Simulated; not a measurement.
# Relaxation around Be on the Al site in AlN

Be on the Al site in AlN, a crystal with space group F4̄3m: charge state −1, in a supercell of 54 atoms. The atoms were relaxed with r²SCAN.

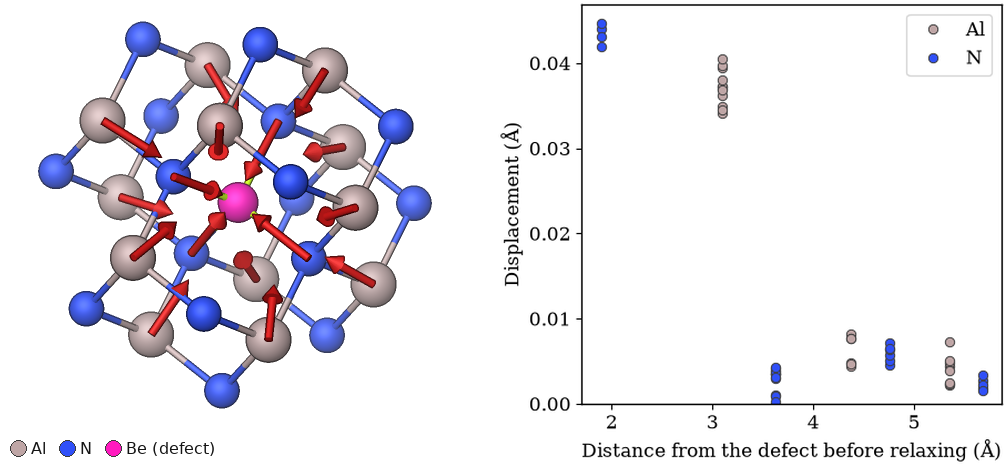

Left: the surroundings of the defect before relaxing, with arrows 34 times as long as the displacements. Right: how far each other atom moves.

The nearest neighbours of the Be atom are four N. Their distance from it shrinks from 1.89 to 1.85 Å on average. The largest displacement of another atom is 0.04 Å; beyond 4.6 Å, half the shortest distance between a defect and its periodic image, no atom moves by more than 0.01 Å.

The run (relaxation of atoms, r2SCAN, BeAl26N27, 54 atoms, charge -1, k-mesh 1×1×1, cutoff 500 eV) took 46 s on 4 threads of Arm Neoverse V1, shared host.
